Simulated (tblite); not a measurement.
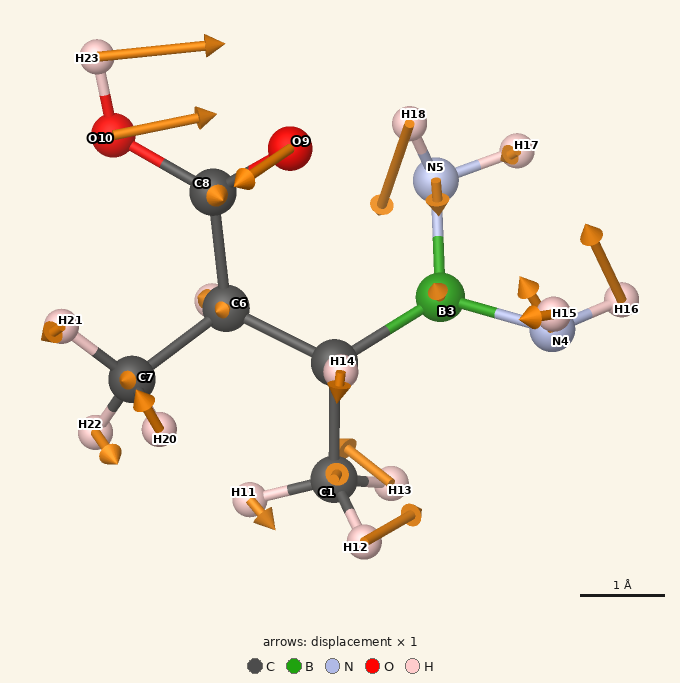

This is a relaxation of C₅H₁₃BN₂O₂. The starting structure is drawn; orange arrows show the displacements, at their true length. The two geometries are superimposed by the best rigid fit.

A ball-and-stick model, seen face on.

These are results of GFN2-xTB geometry optimisation, gas phase (tblite), not measurements. 

**Which element moves most?**

Hydrogen: up to 2.09 Å, against 1.29 Å for oxygen.

**What happened in the run?**

Over 194 geometry steps the energy falls by 2.450 eV. An H atom moves most after the best rigid fit: 2.09 Å. Largest moves by element: H 2.09 Å, O 1.29 Å, N 0.91 Å, C 0.45 Å, B 0.31 Å. Near-neighbour distances that change, for instance: B–N 1.539 → 1.401 Å, C–C 1.486 → 1.548 Å, C–O 1.257 → 1.202 Å, H–N 1.057 → 1.003 Å. Among the angles between lasting bonds that change: B–N–H 107.7° → 123.3°, C–O–H 123.3° → 110.2°, B–N–H 111.6° → 123.5°. Groups turn about C–C by about 65°, C–C by about 45°, C–C by about 40°. The run took 2.8 s on 1 thread of Arm Neoverse N1, on a shared host.
